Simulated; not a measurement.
## H2Pb (model cell, started as rutile), mode at q = (0, 0, -0.5) of 773.3i cm⁻¹, pattern of space group no. 96: energy from the parent against largest atomic shift, fitted and tested on a withheld row

System: H2Pb (model cell, started as rutile), mode at q = (0, 0, -0.5) of 773.3i cm⁻¹, pattern of space group no. 96, 4 Pb and 8 H in the cell. Cell as run: a = 4.954, b = 4.954, c = 7.519 Å, angles 90.0, 90.0, 90.0°, 12 atoms. From the study “H2Pb (model cell, started as rutile): a soft mode frozen in”.

Method: DFT PBEsol, scalar-relativistic, plane waves, PAW. Settings shared by all rows: cutoff 420 eV, Methfessel-Paxton occupations, smearing width 0.15 eV. Each path keeps the symmetry of its pattern, so a lower phase may lie along a pattern not tried. The q mesh stands for a supercell only 7.5 Å across, so branches between the solved wavevectors are rough. Spin-orbit coupling is left out, which can matter for the heavy elements here. The starting cell was built on a prototype and not taken from a measurement, so the phase need not exist.

The table, with one value held back:

```
largest atomic shift (Å)  energy from the parent (meV/atom)
                       0                               0.00
                    0.04                              -1.10
                    0.08                              -4.03
                    0.14                             -11.11
                    0.22                             -22.91
                    0.32                                  ?
                    0.45                             -43.91
                     0.6                              -7.67
```

**Question.** What energy from the parent should the row at largest atomic shift = 0.32 Å hold? Fit a suitable law to the other rows.

**Law.** Measured from the parent, where it is zero, the energy is expanded in even powers of the amplitude, as for a mode whose two signs are alike. In symbols, E = c2 u² + c4 u⁴ + c6 u⁶, with energy from the parent in meV/atom.

**Fit.** Least squares on 6 rows gives c2 = -579.168, c4 = 2099.16 and c6 = -1526.59.

```
largest atomic shift (Å)  computed      fit  computed − fit
                    0.04     -1.10   -0.921          -0.179
                    0.08     -4.03   -3.621          -0.409
                    0.14    -11.11  -10.557          -0.553
                    0.22    -22.91  -23.287           0.377
                    0.45    -43.91  -43.879          -0.031
                     0.6     -7.67   -7.674           0.004
```

The quadratic term is negative, so the parent is unstable along this mode; the fit's minimum lies at u = 0.411 Å, 45.3 meV/atom down.

**Prediction.** At largest atomic shift = 0.32 Å the law predicts -38.935 meV/atom. The computed value is -38.10 meV/atom, 0.835 above the prediction (2.1 % of it). The row lies between fitted rows, so this is an interpolation. The miss is 2.5 times the rms residual of the fit, 0.329.

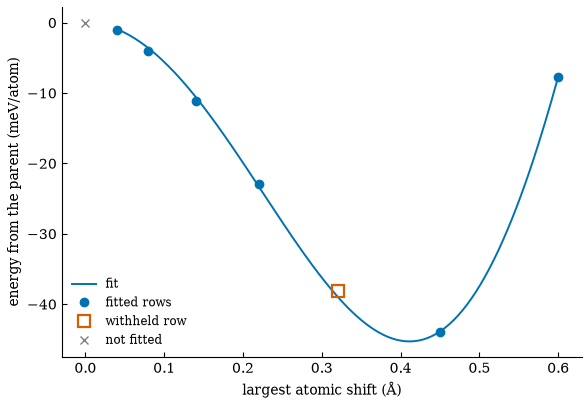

The rows, the fitted law and the withheld row.

Measured cost of this study's runs, whether or not they are used above (PBEsol, H2Pb, cutoff 420 eV), all on 8 threads of Arm Neoverse V1, shared host:

| run | atoms | k-mesh | q-mesh | runs | wall time |
| --- | --- | --- | --- | --- | --- |
| SCF | 6 | 4×4×6 | – | 1 | 1.7 s |
| cell relaxation | 6 | 6×6×8 | – | 3 | 2.3 to 14 s each |
| DFPT phonons | 6 | 6×6×8 | 2×2×2 | 1 | 83 s |
| SCF | 12 | 6×6×4 | – | 27 | 2.3 to 39 s each |
| cell relaxation | 12 | 6×6×4 | – | 2 | 22 to 39 s each |

[Logs are printed without paths, hosts, clocks, repeated set-up lines and the standing remarks that a program may print on its own settings, such as how far it seeks lower states.]

[Hosts, paths, dates, database ids (printed as entryN), source tags and the programs' standing remarks are cut or masked in the printed files.]
